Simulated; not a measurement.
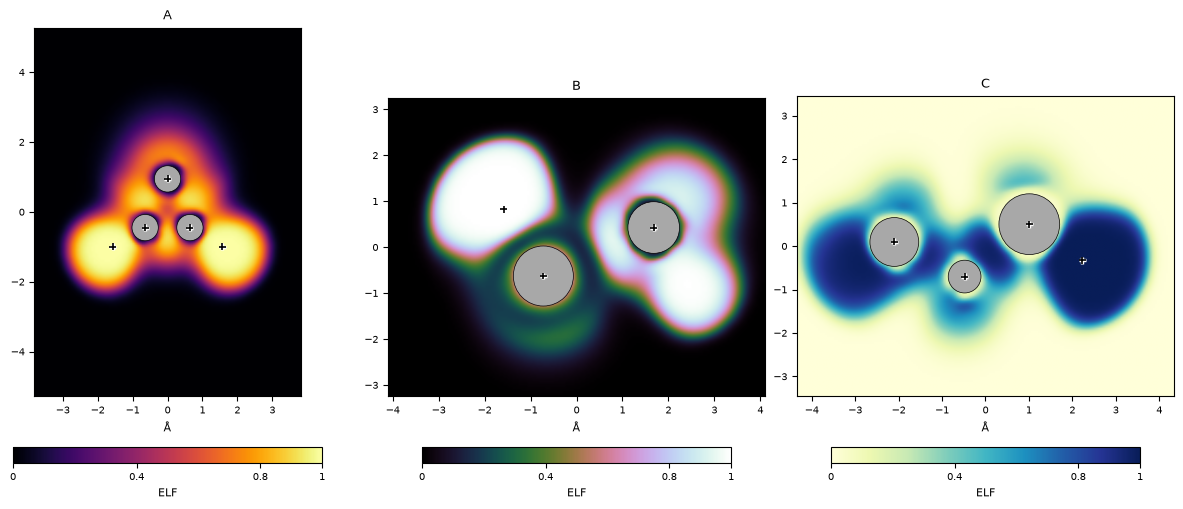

The ELF of 3 systems, each on a plane through atoms (crosses mark nuclei in the plane; grey discs cover the cores).

Level of theory: RKS PBE0-D4/def2-TZVPP.

System 1: C₃H₄Mg, the plane of atoms C3, C4 and H7. Geometry: PBE0-D4/def2-TZVP.

```yaml
atoms:
  - { symbol: Mg, position_ang: [-0.7768, 1.9279, -0.9804] }
  - { symbol: C, position_ang: [-0.3909, 0.3806, 0.3661] }
  - { symbol: C, position_ang: [1.0380, -0.0770, 0.6909] }
  - { symbol: C, position_ang: [0.3717, -0.8859, -0.0478] }
  - { symbol: H, position_ang: [-1.0193, 3.1754, -2.1282] }
  - { symbol: H, position_ang: [1.9538, 0.1726, 1.2001] }
  - { symbol: H, position_ang: [0.3243, -1.8056, -0.6066] }
  - { symbol: H, position_ang: [-1.0938, 0.2056, 1.1916] }
```

System 2: CH₇SSi (SMILES [SiH3]C[SH2+]) (charge +1), the plane of atoms C2, Si1 and H4. Geometry: PBE0-D4/def2-TZVP.

```xyz
10

Si   -1.0980    0.2031   -0.6753
C     0.3379   -0.8170    0.0809
S     1.5381    0.1480    1.0197
H    -1.9675   -0.7463   -1.3965
H    -0.4516    1.2041   -1.5565
H    -1.7626    0.8628    0.4734
H    -0.0051   -1.5772    0.7894
H     0.9411   -1.3305   -0.6740
H     0.7043    0.8899    1.7869
H     1.7635    1.1631    0.1520
```

System 3: H₅SSn (SMILES [SH2+][SnH3]) (charge +1), the plane of atoms S1, Sn2 and H6. Geometry: PBE0-D4/def2-TZVP; core potentials replace the inner electrons of Sn.

```
atom    x (Å)    y (Å)    z (Å)
   S   0.3447  -1.4094   0.6041
  Sn   0.0612   1.0940  -0.1283
   H  -0.9659  -1.7080   0.7243
   H   0.4376  -1.9452  -0.6310
   H  -1.1256   0.9263  -1.3159
   H  -0.4037   1.6981   1.3756
   H   1.6517   1.3442  -0.6288
```

Question: Match each panel to its system.

Answer: Panel A is system 1, C₃H₄Mg: the plane holds C and H. C–C (1.28 Å): the ELF peaks at about 0.85 between the atoms; a short, multiple covalent bond. Panel B is system 3, H₅SSn: the plane holds S, Sn and H. Sn–S (2.62 Å): the ELF peaks at about 0.95 in the valence shell of S, 0.9 Å from its nucleus, and drops to about 0.15 between the two atoms. Panel C is system 2, CH₇SSi: the plane holds Si, C, S and H. C–S (1.80 Å): the ELF peaks at about 0.90 between the atoms, as expected for localised, covalent bonding.

Cost: 3 timed runs behind this (PBE0-D4/def2-TZVPP; inputs of 7 to 10 atoms) took 2 to 3.6 s of wall time each, on 2 threads of Arm Neoverse V2 or Intel Xeon at 2.8 GHz. Launch command: `dft run in.yaml --threads 2 --pin off --events-out ev --progress --plain --max-ram 4352MiB`. The hosts were shared, and the program was a development build.
